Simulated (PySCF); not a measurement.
**C$_{5}$H$_{8}$OSi: spin–spin coupling calculation**

The run: spin–spin coupling calculation of C$_{5}$H$_{8}$OSi, SMILES [SiH3]OC1=CC=CC1. Method and program: PBE/6-31++G** indirect spin-spin coupling, non-relativistic, gas phase (PySCF 2.14.0).

The geometry comes from this level: GFN2-xTB. It belongs to a series of runs on one base structure; here: PBE/6-31++G**; conv 1e-06. Figures and captions count atoms from 1; the log counts them from 0 in places.

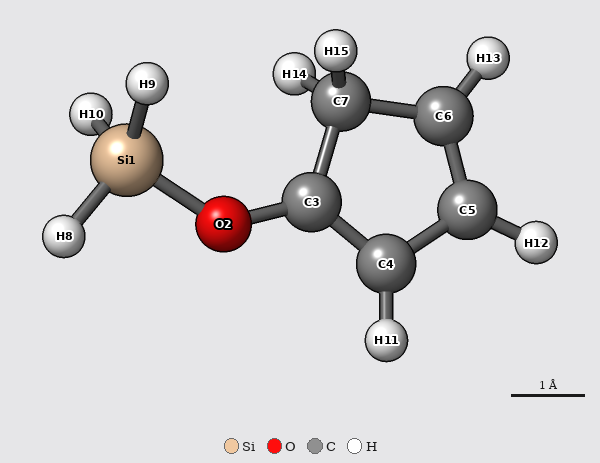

The structure as given in the input (ball-and-stick view, seen at a tilt; atoms are numbered from 1 in the order of the input). Bond lengths as drawn: C–C 1.34 to 1.50 Å, C–H 1.07 to 1.09 Å, C–O 1.34 Å, H–Si 1.45 to 1.47 Å and O–Si 1.63 Å.

Input
```
{"job": {"kind": "j", "xc": "PBE", "basis": "6-31++G**", "scf": {"conv": 1e-06}}, "charge": 0, "multiplicity": 1}
Si    -2.636996     0.225046     0.375119
O     -1.385844    -0.549472    -0.315443
C     -0.057692    -0.396765    -0.244137
C      0.873026    -1.131857    -0.880948
C      2.180119    -0.628432    -0.523533
C      2.057868     0.402099     0.323526
C      0.609919     0.657074     0.589561
H     -3.731894    -0.534607    -0.202011
H     -2.562270     0.135378     1.836262
H     -2.641826     1.642384     0.001510
H      0.693474    -1.954937    -1.546329
H      3.097348    -1.045028    -0.899714
H      2.845141     0.983355     0.765824
H      0.300122     1.658349     0.283153
H      0.355091     0.545402     1.645453
```

The first line tells a small driver script what to run in PySCF; the rest is the geometry in Å.

Run as:
```bash
OMP_NUM_THREADS=1 python <driver script> task.json out
```

The program's output
```
final grid: 122152 points
cycle   1  E = -559.3975947348  dE =  9.812e-01  |g| = 7.810e-01  |ddm| = 1.287e+01
cycle   2  E = -559.0117400346  dE =  3.859e-01  |g| = 1.528e+00  |ddm| = 2.816e+01
cycle   3  E = -559.5291526557  dE = -5.174e-01  |g| = 1.944e-01  |ddm| = 2.514e+01
cycle   4  E = -559.5337924592  dE = -4.640e-03  |g| = 1.231e-01  |ddm| = 1.549e+00
cycle   5  E = -559.5371596482  dE = -3.367e-03  |g| = 5.122e-02  |ddm| = 3.789e-01
cycle   6  E = -559.5378815005  dE = -7.219e-04  |g| = 1.216e-02  |ddm| = 2.038e-01
cycle   7  E = -559.5379197602  dE = -3.826e-05  |g| = 2.110e-03  |ddm| = 8.939e-02
cycle   8  E = -559.5379207026  dE = -9.424e-07  |g| = 8.258e-04  |ddm| = 6.393e-03
converged SCF energy = -559.5379207026

Indirect spin-spin couplings (Hz)
  i      j    bonds     total        FC       PSO       DSO        SD
  0 Si   1 O    1    -11.975    -7.739    -4.524     0.057     0.232
  0 Si   2 C    2      1.383     1.038     0.343     0.049    -0.047
  0 Si   3 C    3     -2.832    -2.382    -0.331     0.065    -0.185
  0 Si   4 C    4     -0.224    -0.221    -0.056     0.051     0.002
  0 Si   6 C    3     -2.111    -2.104     0.003    -0.007    -0.003
  0 Si   7 H    1   -202.614  -202.823     1.098    -0.261    -0.628
  0 Si   8 H    1   -174.575  -174.693     0.952    -0.269    -0.565
  0 Si   9 H    1   -174.562  -174.680     0.952    -0.269    -0.565
  0 Si  10 H    4      0.317     0.332    -0.165     0.219    -0.070
  0 Si  11 H    5     -0.567    -0.644    -0.120     0.212    -0.015
  1 O    2 C    1      4.730     2.077     2.844    -0.191         -
  1 O    3 C    2     -7.574    -8.704     1.127     0.004         -
  1 O    4 C    3     -2.592    -2.684     0.053     0.039         -
  1 O    5 C    3     -0.659    -1.007     0.311     0.037         -
  1 O    6 C    2      1.129     0.504     0.630    -0.006         -
  1 O    7 H    2    -13.956   -13.961    -0.024     0.029         -
  1 O    8 H    2     -2.354    -2.463    -0.052     0.161         -
  1 O    9 H    2     -2.367    -2.476    -0.052     0.161         -
  1 O   10 H    3     -0.479    -0.754     0.291    -0.015         -
  1 O   11 H    4     -0.820    -0.951    -0.051     0.182         -
  1 O   12 H    4      0.227     0.114    -0.076     0.189         -
  1 O   13 H    3     -0.393    -0.372    -0.022     0.001         -
  1 O   14 H    3     -0.387    -0.366    -0.022     0.001         -
  2 C    3 C    1    101.555   107.687    -6.440     0.307         -
  2 C    4 C    2      8.981     8.986    -0.047     0.042         -
  2 C    5 C    2      9.711     9.582     0.069     0.061         -
  2 C    6 C    1     59.851    61.159    -1.628     0.320         -
  2 C    7 H    3      5.024     5.367     0.102    -0.445         -
  2 C    8 H    3     -0.455    -0.332    -0.048    -0.075         -
  2 C    9 H    3     -0.460    -0.335    -0.048    -0.076         -
  2 C   10 H    2     -1.442    -0.154    -0.980    -0.308         -
  2 C   11 H    3      9.119     9.358     0.225    -0.465         -
  2 C   12 H    3      5.201     5.246     0.372    -0.418         -
  2 C   13 H    2     -3.267    -3.289    -0.089     0.111         -
  2 C   14 H    2     -3.256    -3.278    -0.089     0.112         -
  3 C    4 C    1     74.473    76.821    -2.596     0.248         -
  3 C    5 C    2      0.582     0.590    -0.005    -0.003         -
  3 C    6 C    2      9.699     9.926    -0.238     0.011         -
  3 C    7 H    4     -0.403    -0.278     0.107    -0.231         -
  3 C    8 H    4      0.692     0.790     0.139    -0.237         -
  3 C    9 H    4      0.694     0.793     0.140    -0.238         -
  3 C   10 H    1    166.729   165.354     0.390     0.985         -
  3 C   11 H    2      4.209     4.775    -0.255    -0.311         -
  3 C   12 H    3      6.256     6.572     0.236    -0.552         -
  3 C   13 H    3      1.954     2.158     0.154    -0.359         -
  3 C   14 H    3      1.936     2.140     0.154    -0.358         -
  4 C    5 C    1     85.921    93.104    -7.395     0.212         -
  4 C    6 C    2      2.773     3.041    -0.273     0.005         -
  4 C    7 H    5      0.196     0.319     0.122    -0.245         -
  4 C    8 H    5     -0.387    -0.302     0.099    -0.184         -
  4 C    9 H    5     -0.385    -0.300     0.099    -0.184         -
  4 C   10 H    2      2.930     3.502    -0.238    -0.334         -
  4 C   11 H    1    163.772   162.779     0.109     0.885         -
  4 C   12 H    2      0.542     2.090    -1.032    -0.516         -
  4 C   13 H    3      5.715     5.984     0.103    -0.372         -
  4 C   14 H    3      5.738     6.007     0.103    -0.372         -
  5 C    6 C    1     60.531    61.623    -1.337     0.245         -
  5 C    7 H    5     -0.331    -0.201     0.142    -0.273         -
  5 C    8 H    5      0.453     0.504     0.062    -0.114         -
  5 C    9 H    5      0.451     0.503     0.062    -0.114         -
  5 C   10 H    3      7.745     8.005     0.308    -0.567         -
  5 C   11 H    2      0.553     2.096    -1.032    -0.512         -
  5 C   12 H    1    172.537   171.390     0.268     0.879         -
  5 C   13 H    2     -4.654    -4.637     0.076    -0.092         -
  5 C   14 H    2     -4.674    -4.658     0.076    -0.092         -
  6 C    7 H    4     -0.459    -0.250     0.133    -0.342         -
  6 C   10 H    3      5.250     5.475     0.298    -0.523         -
  6 C   11 H    3      6.449     6.692     0.284    -0.527         -
  6 C   12 H    2      6.601     6.853     0.035    -0.287         -
  6 C   13 H    1    143.326   141.453     0.831     1.042         -
  6 C   14 H    1    143.290   141.416     0.832     1.042         -
  7 H    8 H    2      7.555     9.452     0.512    -2.409         -
  7 H    9 H    2      7.550     9.445     0.511    -2.406         -
  7 H   11 H    6     -0.208     0.163     0.518    -0.889         -
  7 H   12 H    6     -0.397     0.077     0.560    -1.034         -
  7 H   13 H    5     -0.828     0.055     0.410    -1.293         -
  7 H   14 H    5     -0.827     0.057     0.410    -1.294         -
  8 H    9 H    2     10.065    11.535     0.411    -1.881         -
  8 H   10 H    5     -0.718    -0.285     0.560    -0.993         -
  8 H   11 H    6     -0.257     0.053     0.539    -0.850         -
  8 H   12 H    6     -0.352    -0.211     0.389    -0.529         -
  8 H   13 H    5      0.393     0.386    -0.041     0.047         -
  8 H   14 H    5      0.563    -0.123    -0.863     1.549         -
  9 H   10 H    5     -0.719    -0.283     0.561    -0.997         -
  9 H   11 H    6     -0.259     0.052     0.540    -0.852         -
  9 H   12 H    6     -0.350    -0.210     0.389    -0.530         -
  9 H   13 H    5      0.562    -0.121    -0.859     1.543         -
  9 H   14 H    5      0.404     0.394    -0.046     0.057         -
 10 H   11 H    3      2.665     2.860     0.551    -0.745         -
 10 H   12 H    4      0.690     1.428     1.373    -2.111         -
 10 H   13 H    4     -1.173    -0.529     1.259    -1.903         -
 10 H   14 H    4     -1.185    -0.541     1.259    -1.903         -
 11 H   12 H    3      5.428     5.994     0.539    -1.106         -
 11 H   13 H    4     -2.328    -1.680     1.221    -1.868         -
 11 H   14 H    4     -2.321    -1.673     1.220    -1.868         -
 12 H   13 H    3      1.626     1.822     0.642    -0.838         -
 12 H   14 H    3      1.627     1.824     0.642    -0.839         -
 13 H   14 H    2    -20.979   -20.934     1.751    -1.795         -
```

Summary

```json
{"quantity": "outcome", "value": "converged"}
{"quantity": "total energy", "value": "−559.537921 hartree"}
{"quantity": "HOMO", "value": "−4.71 eV"}
{"quantity": "LUMO", "value": "−1.22 eV"}
{"quantity": "dipole moment", "value": "1.37 D"}
{"quantity": "hardware", "value": "1 CPU thread, shared host"}
{"quantity": "wall time", "value": "26 s"}
{"quantity": "peak memory", "value": "0.6 GiB"}
```

Notes

Settings chosen away from the usual ones: PBE/6-31++G**; conv 1e-06.

Hardware used: one thread of Arm Neoverse V1. The machine was shared with other jobs.
